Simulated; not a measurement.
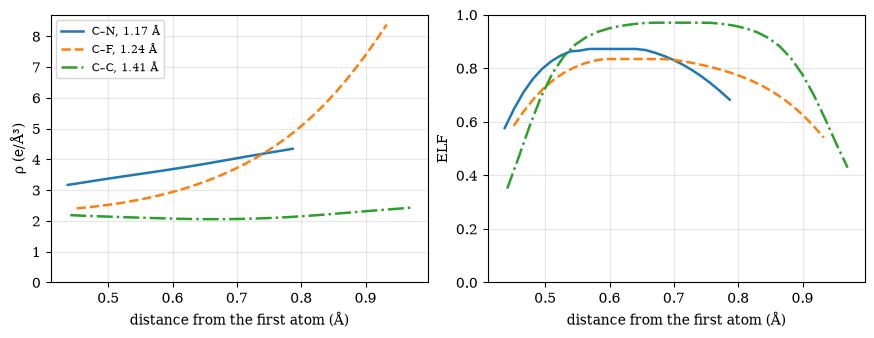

C$_{2}$F$_{2}$N (SMILES N#C[C+](F)F) (charge +1). Electron density and ELF along straight lines between neighbouring atoms. The curves leave out the atomic cores.

Geometry: B3LYP-D3(BJ)/def2-SVP.

Method: isolated molecule in a Gaussian basis; Kohn-Sham density functional theory, functional PBE0.

The calculation's input:

```
basis:
  gaussian:
    orbitals: def2-TZVPD
crystal:
  periodic: [false, false, false]
  atoms:
    - {symbol: C, position_ang: [-2.413837, 1.591003, -1.497188]}
    - {symbol: C, position_ang: [-1.045174, 1.482742, -1.822737]}
    - {symbol: F, position_ang: [-0.452414, 2.389406, -2.434229]}
    - {symbol: F, position_ang: [-0.383746, 0.476874, -1.509575]}
    - {symbol: N, position_ang: [-3.544303, 1.680374, -1.228239]}
total_charge: 1
hamiltonian:
  xc: {name: PBE0}
output: {forces: true, orbitals: {seedname: orbitals}}
```

Command:

```sh
dft run input.yaml --threads 1 --pin off --max-ram 2610MiB --events-out events.jsonl --progress --plain --runs-dir runs
```

**What can be read from the curves?**

C–N (1.17 Å): ρ is about 3.6 e/Å³ halfway; the ELF peaks at about 0.85 between the atoms (a short, multiple covalent bond).
C–F (1.24 Å): the density is about 3.1 e/Å³ at the midpoint; the ELF peaks at about 0.85 between the atoms: a polar covalent bond.
C–C (1.41 Å): ρ is about 2.1 e/Å³ halfway; the ELF peaks at about 1 between the atoms; localised, covalent bonding.

Time and hardware: the run behind this (5 atoms in its input) took 15 s of wall time on one thread of AMD EPYC (Zen 3). The host was shared, so the time is rough. The program was a development build.
